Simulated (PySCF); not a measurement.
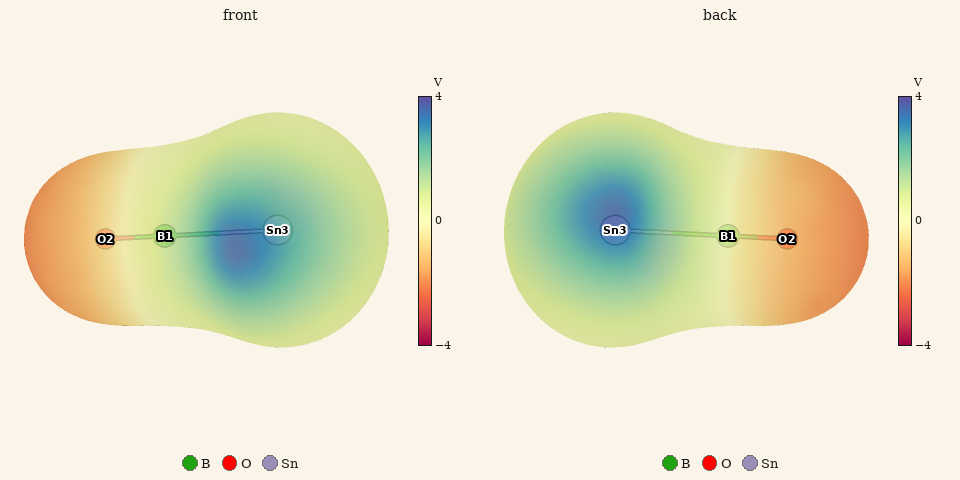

Figure 1: BOSn (SMILES [O][B]=[Sn]) (doublet). The molecular electrostatic potential painted on the density surface at 0.002 e/bohr³, seen from the front and from behind; the colour scale runs from red (negative) to blue (positive).

Geometry: PBE0-D4/def2-SVP; core potentials replace the inner electrons of Sn.

Level of theory: Gaussian-basis quantum chemistry of an isolated molecule with PySCF, energy and nuclear gradient, functional PBE0 in PySCF 2.14.0.

Input file:

```
# [O][B]=[Sn]
from pyscf import gto, dft

mol = gto.M(
    atom='''
B   -1.711506  -0.070137   2.443354
O   -2.743929   0.418875   2.838980
Sn   0.254578  -1.003048   1.691270
''',
    verbose=3,
    basis='def2-tzvpd',
    ecp={'Sn': 'def2-svp'},
    spin=1,
    charge=0,
    max_memory=3720,
)

myscf = dft.UKS(mol, xc='pbe0')
myscf = myscf.density_fit(auxbasis='def2-universal-jkfit')
myscf.max_cycle = 100
myscf.grids.level = 3
myscf.conv_tol = 1e-09
myscf.kernel()
if not myscf.converged:
    myscf = myscf.newton().run(myscf.mo_coeff, myscf.mo_occ)
for _ in range(3):
    mo, _, stable, _ = myscf.stability(return_status=True)
    if stable:
        break
    myscf.kernel(myscf.make_rdm1(mo, myscf.mo_occ))

e_final = myscf.e_tot
print('E = %.10f Eh' % e_final)
grad = myscf.nuc_grad_method().kernel()
dip = myscf.dip_moment()
pop, q = myscf.mulliken_pop()
```

Command:

```sh
OMP_NUM_THREADS=2 python run.py
```

### Describe the electrostatic potential map.

The most negative region (about −2.0 V, or −46 kcal/mol for a unit charge) lies over O2, the most positive (about +3.6 V, or +83 kcal/mol for a unit charge) over Sn3. O2 is a likely acceptor of a hydrogen bond.

### What dipole moment does the calculation give?

Its dipole moment is 4.33 D.

The PySCF run behind this (3 atoms in its input) needed 97 s of wall time on 2 threads of Intel Xeon at 2.5 GHz (Skylake/Cascade Lake). The host was shared, so the time is rough.
